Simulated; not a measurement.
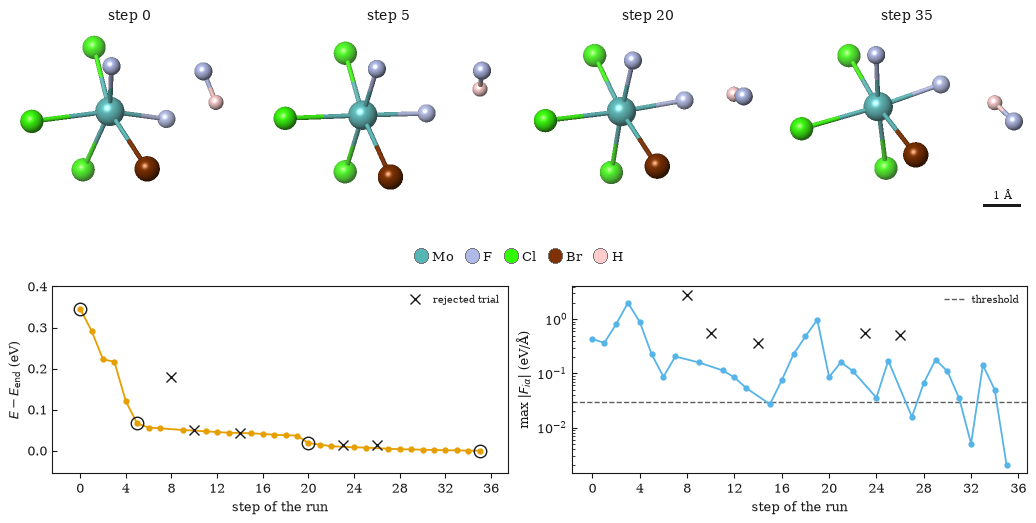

Frames of a relaxation of MoHBrCl3F3, marked on the history of the run. The picture is a ball-and-stick view, seen at a tilt.

The run was meant to prepare an end point of a later path (reaction) calculation, from a guessed geometry; whether the relaxed structure still is that end point isn't judged here.

Theory: RKS PBE/def2-SVP. Set-up: no spin polarisation; force threshold 0.03 eV/Å; at most 50 steps.

Q: Describe the path.

A: After 30 accepted moves (35 points after the start) the energy has fallen by 0.346 eV. Largest force component: 0.43 eV/Å at the start, 0.002 eV/Å at the end. The line search rejected the trial steps at points 8, 10, 14, 23, 26 of the run, counted from 0. The forces were under the threshold at step 15 (counted from 0), but the run went on from there. The atom that moves furthest after the best rigid fit is an F atom (1.67 Å). By element the largest moves are F 1.67 Å, Cl 0.72 Å, H 0.56 Å, Br 0.51 Å, Mo 0.28 Å. Among the contacts that change: F–Mo 2.979 → 3.881 Å, Br–Mo 2.488 → 2.443 Å, F–Mo 1.867 → 1.910 Å, Cl–Mo 2.325 → 2.290 Å. Bond angles that change, for instance: F–Mo–F 116.2° → 86.6°, F–Mo–Cl 162.3° → 176.7°, F–Mo–Cl 162.3° → 176.0°. From step 0 to 5: an F atom moves most (0.62 Å), energy −0.279 eV. From step 5 to 20: an F atom moves most (0.70 Å), energy −0.048 eV. From step 20 to 35: an F atom moves most (0.85 Å), energy −0.019 eV.

```tsv
step	E − E(0), eV	largest force component, eV/Å	note
0	0.0000	0.4297	
1	-0.0536	0.3661	
2	-0.1229	0.8127	
3	-0.1290	2.0094	
4	-0.2251	0.8862	
5	-0.2792	0.2256	
6	-0.2894	0.0866	
7	-0.2910	0.2052	
8	-0.1658	2.8491	rejected
9	-0.2952	0.1588	
10	-0.2948	0.5472	rejected
11	-0.2984	0.1134	
13	-0.3017	0.0534	
14	-0.3017	0.3695	rejected
15	-0.3032	0.0269	
17	-0.3069	0.2264	
18	-0.3080	0.4815	
19	-0.3086	0.9786	
21	-0.3307	0.1606	
22	-0.3346	0.1105	
23	-0.3320	0.5571	rejected
24	-0.3374	0.0355	
26	-0.3328	0.5045	rejected
27	-0.3408	0.0158	
28	-0.3420	0.0660	
30	-0.3431	0.1092	
31	-0.3438	0.0344	
32	-0.3444	0.0050	
34	-0.3454	0.0498	
35	-0.3457	0.0020
```

Limits of the set-up: the start holds two separate molecules, 2.4 Å apart at their closest, whose relative position is a soft coordinate and is computed without a dispersion correction.

Timing: the PBE/def2-SVP relaxation behind this (9 atoms in its input) took 92 s on 4 threads of Intel Xeon at 2.8 GHz (Skylake/Cascade Lake), with a peak memory of 0.31 GiB. Launch command: `dft run input.yaml --threads 4 --pin off --max-ram 5120MiB --backend cpu --events-out ev --progress --plain --runs-dir out`. The host was shared with other jobs. The program was a development build.
